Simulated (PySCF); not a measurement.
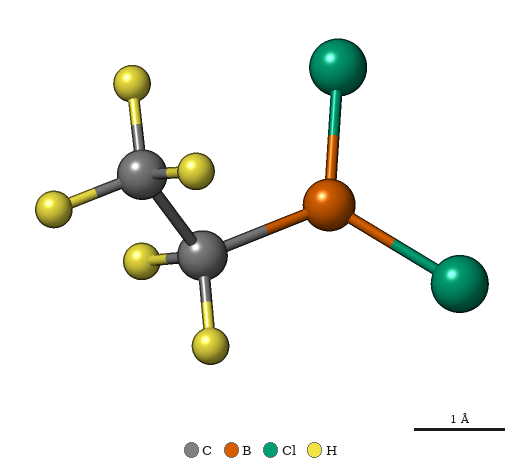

Starting structure of C$_{2}$H$_{5}$BCl$_{2}$. A ball-and-stick model, seen at a tilt.

The start comes from GFN2-xTB.

Computed with PBE0-D3(BJ)/def2-SVP geometry optimisation, gas phase (PySCF).

```xyz
10

C    -1.1716   -0.0343    0.3610
C     0.0787   -0.4911   -0.4112
B     1.3489    0.4191   -0.1116
Cl    1.3214    2.0920   -0.5014
Cl    2.7662   -0.2219    0.6155
H    -1.0128   -0.1321    1.4316
H    -1.3995    1.0054    0.1416
H    -2.0272   -0.6429    0.0826
H    -0.1591   -0.4462   -1.4777
H     0.2728   -1.5387   -0.1752
```

Q: Where does the relaxation end?

A: The largest move after the best rigid fit is that of Cl5, 1.11 Å. By element the largest moves are Cl 1.11 Å, H 0.49 Å, C 0.18 Å, B 0.05 Å. Some distances before and after: B3–Cl5 1.717 → 1.758 Å, B3–Cl4 1.718 → 1.753 Å, C2–B3 1.591 → 1.562 Å, C1–C2 1.539 → 1.522 Å. Among the angles between lasting bonds that change: C1–C2–B3 112.6° → 117.5°, B3–C2–H10 111.5° → 106.7°, B3–C2–H9 109.5° → 105.8°. Among other motions, groups turn about C2–B3 by about 60°. The energy falls by 0.106 eV in 15 geometry steps. Largest force component: 1.2 eV/Å at the start, 0.022 eV/Å at the end.

The structure at the end:

```xyz
10

C    -1.2415    0.0384    0.2246
C     0.0963   -0.5205   -0.2386
B     1.3556    0.3870   -0.0676
Cl    1.2456    2.0334    0.5247
Cl    2.9500   -0.2263   -0.4818
H    -1.2233    0.2864    1.2967
H    -1.4980    0.9633   -0.3134
H    -2.0577   -0.6811    0.0620
H     0.0640   -0.7910   -1.3121
H     0.3267   -1.4803    0.2603
```

After the run, drawn alike:

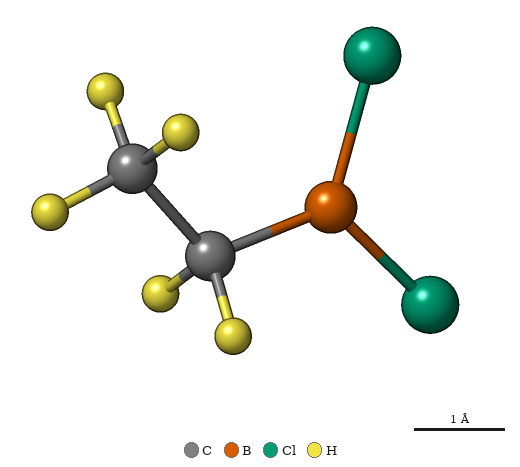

Cost: the PBE0-D3(BJ)/def2-SVP geometry optimisation behind this (10 atoms in its input) took 40 s of wall time on one thread (processor not recorded).
